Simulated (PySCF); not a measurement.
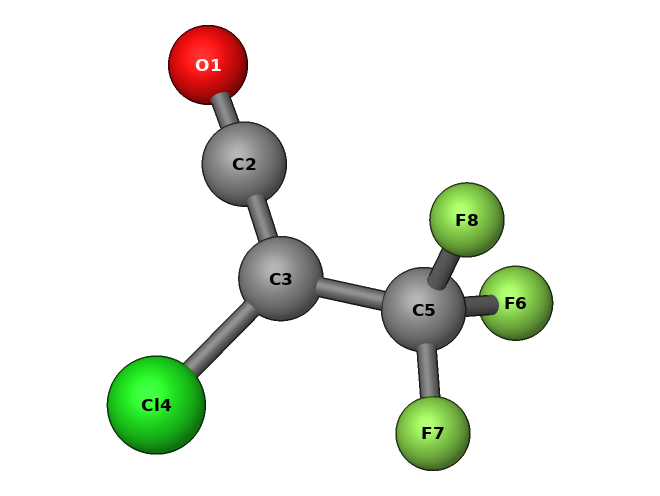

Geometry: an image of a reaction path computed with GFN2-xTB, not a minimum. Level of theory: GIAO PBE0/pcSseg-1 NMR shielding, non-relativistic, gas phase (PySCF 2.14.0). Principal shieldings σ11 ≤ σ22 ≤ σ33, span Ω = σ33 − σ11, skew κ = 3(σiso − σ22)/Ω.

Give the shielding tensors of the O atoms.

| atom | σ11 | σ22 | σ33 | σiso | Ω | κ |
| --- | --- | --- | --- | --- | --- | --- |
| O1 | −250.8 | −248.6 | 129.8 | −123.2 | 380.5 | 0.99 |

Shieldings and span in ppm.

Run time: the PBE0/pcSseg-1 NMR shielding run behind this (8 atoms in its input) took 34 s of wall time on one thread (processor not recorded).
